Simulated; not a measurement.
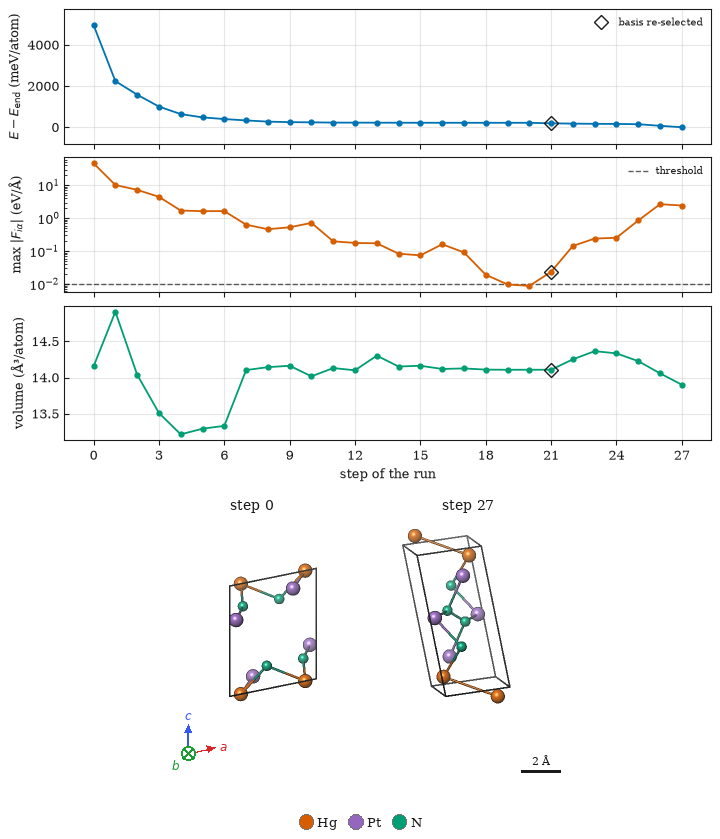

First and last geometry of a relaxation of a crystal of HgPt2N2 (built on the NbSe2Cl2-2 type type), with the history of the run. A ball-and-stick model of the cell of the calculation, seen along the b axis.

These are results of DFT, PBEsol, plane waves, PAW, not measurements.

The input:
```yaml
crystal:
  lattice:
    - [5.28296374, 0.0, 0.0]
    - [2.63613904, 4.74351536, 0.0]
    - [2.22517674, 1.64133479, 5.64825714]
  atoms:
    - { symbol: Hg, position: [0.87171492, 0.25729411, 3.304e-05] }
    - { symbol: Hg, position: [0.12828508, 0.74270589, 0.99996696] }
    - { symbol: Pt, position: [0.9259814, 0.88897452, 0.31994081] }
    - { symbol: Pt, position: [0.0740186, 0.11102548, 0.68005919] }
    - { symbol: Pt, position: [0.73074947, 0.04773805, 0.86103423] }
    - { symbol: Pt, position: [0.26925053, 0.95226195, 0.13896577] }
    - { symbol: "N", position: [0.84789437, 0.50810495, 0.20782276] }
    - { symbol: "N", position: [0.15210563, 0.49189505, 0.79217724] }
    - { symbol: "N", position: [0.42863205, 0.348871, 0.20862704] }
    - { symbol: "N", position: [0.57136795, 0.651129, 0.79137296] }
kpoints:
  mp_grid: { grid: [6, 6, 4] }
hamiltonian:
  xc: pbesol
scf:
  occupations: { method: fermi_dirac, width: 0.03 }
relax:
  f_tol: 0.01
  cell: {}
  max_steps: 120
```

Launched with:
```bash
dft run input.yaml --threads 4 --pin off --max-ram 4608MiB --backend cpu --events-out ev --progress --plain --runs-dir out
```

What do the curves and the structures tell?

Answer. The run was cut off at its time limit before the relaxation converged, so the last structure is only a point on the way. The largest moves relative to the cell, 2.09 Å, are those of N7 and N8. N7 goes along [−1 0 1]. By element the largest moves are N 2.09 Å, Pt 1.05 Å, Hg 0.69 Å. Cell: a 5.283 → 3.936 Å (−25.5 %), b 5.427 → 5.445 Å (+0.3 %), c 6.289 → 8.111 Å (+29.0 %), α 66.4° → 60.8°, β 69.3° → 81.5°, γ 60.9° → 66.5°. Volume −1.8 %. Some distances before and after: N7–N8 4.186 → 1.240 Å, Hg1–N7 2.172 → 4.694 Å, Hg1–Pt3 2.182 → 3.953 Å, Hg1–Pt4 2.180 → 3.694 Å. New bonds form, among them: N7–N8 (4.19 → 1.24 Å), Pt3–N10 (3.05 → 2.05 Å), Pt3–N8 (3.13 → 2.04 Å), Pt4–N7 (3.13 → 2.04 Å). Bonds break, among them: Hg1–N7 (2.17 → 4.69 Å), Hg1–N8 (2.16 → 3.29 Å), Hg2–N7 (2.16 → 3.29 Å), Hg2–N8 (2.17 → 4.69 Å). The space group stays P-1 (No. 2). Over 26 accepted moves (27 points after the start) the energy falls by 4961 meV per atom. The largest force component goes from 46 to 2.4 eV/Å. Pressure: 129.91 GPa at the start and 4.75 GPa at the end. The SCF was repeated once at an unchanged geometry on a basis and grid sized afresh for the cell, which shifted the energy by 24.6 meV per atom at most.

Timing: the PBEsol relaxation behind this (10 atoms in its input) was stopped at its time limit after 5.7 min of wall time on 4 threads of Arm Neoverse V1, with a peak memory of 0.9 GiB. The host was shared with other jobs. The program was a development build.
